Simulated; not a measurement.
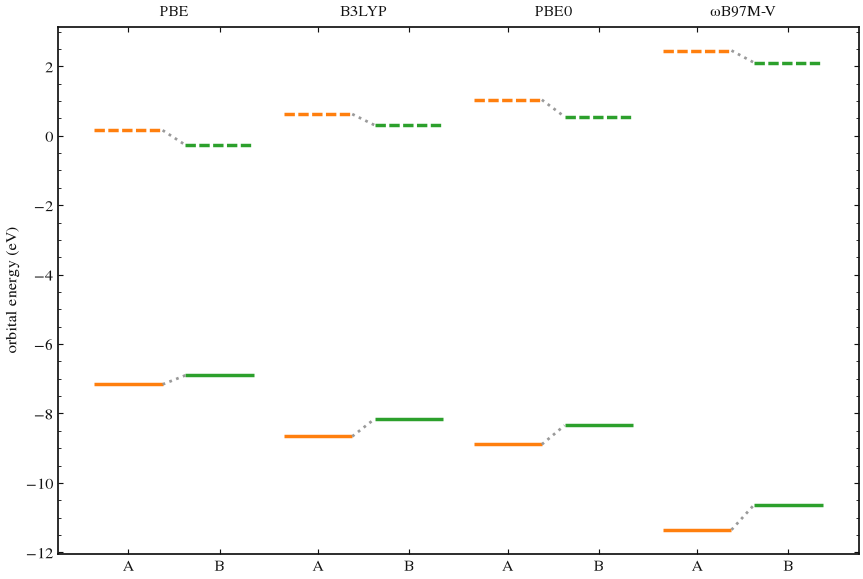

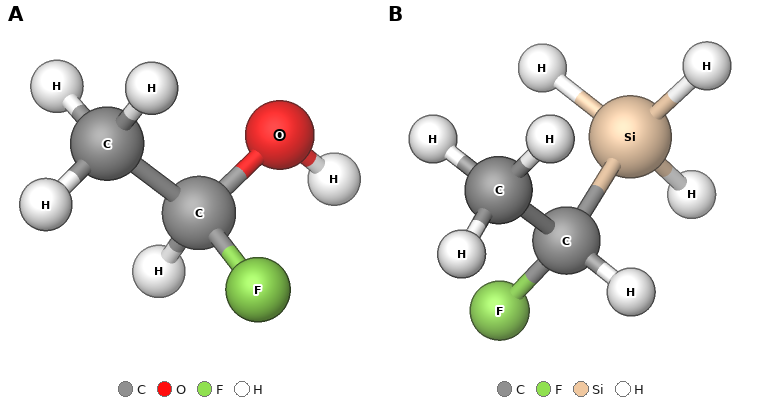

One change: A, C₂H₅FO (SMILES C[C@@H](O)F), becomes B, C₂H₇FSi (SMILES C[C@@H](F)[SiH3]). OH on C is replaced by SiH₃. HOMO (solid) and LUMO (dashed) computed in def2-TZVPP at PBE0-D4/def2-TZVP geometries, both minima by their frequencies, gas phase. Empty levels above zero depend strongly on the basis.

Question: What does the change do to HOMO and LUMO?

Answer: PBE: the HOMO rises by 0.26 eV, the LUMO falls by 0.42 eV, and the separation goes from 7.32 to 6.64 eV. B3LYP: the HOMO rises by 0.51 eV, the LUMO falls by 0.32 eV, and the separation goes from 9.29 to 8.45 eV. PBE0: the HOMO rises by 0.55 eV, the LUMO falls by 0.49 eV, and the separation goes from 9.93 to 8.89 eV. ωB97M-V: the HOMO rises by 0.73 eV, the LUMO falls by 0.35 eV, and the separation goes from 13.81 to 12.73 eV.

Question: Do the functionals agree on the effect?

Answer: They agree on the direction for both levels; the HOMO shift lies between 0.26 and 0.73 eV and the LUMO shift between −0.49 and −0.32 eV, while the separations themselves differ by up to 6.5 eV between functionals.
